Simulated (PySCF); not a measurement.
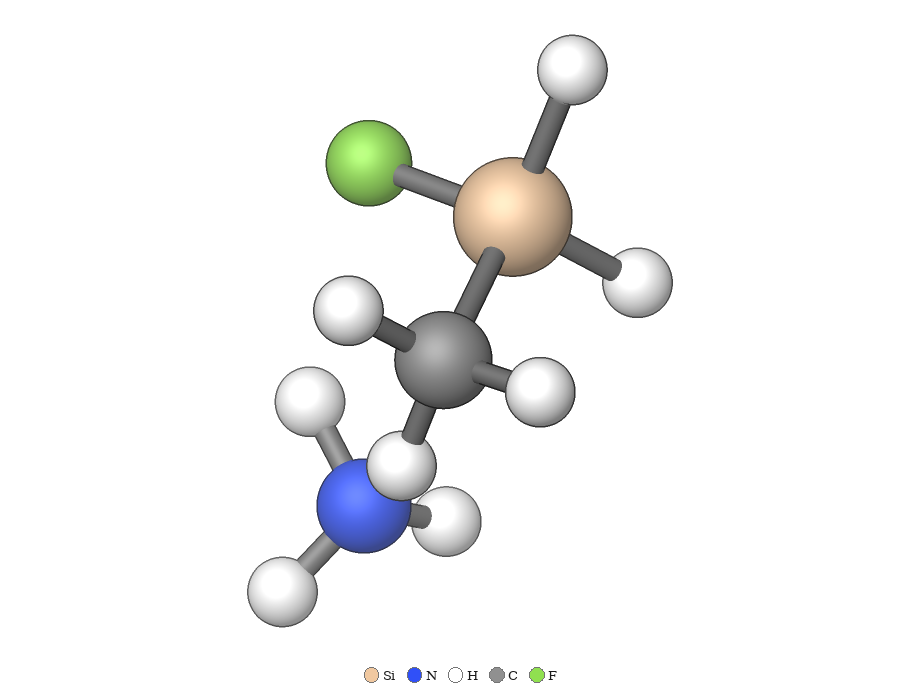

(Drawn from a calculation with PySCF.)

Ball-and-stick drawing of a structure. Every bond is drawn as one stick, whatever its order.

Describe the molecule.

The species is CH₈FNSi. Judged by distances it falls into 2 fragments: CH5FSi, NH3. The point group is C1. Coordination: 1 Si tetrahedral; 1 N trigonal pyramidal; 1 C tetrahedral.

Timing: the PBE0-D4/def2-TZVP run behind this (12 atoms in its input) took 38 min of wall time on 4 threads of Intel Xeon at 2.5 GHz. The host was shared with other jobs.
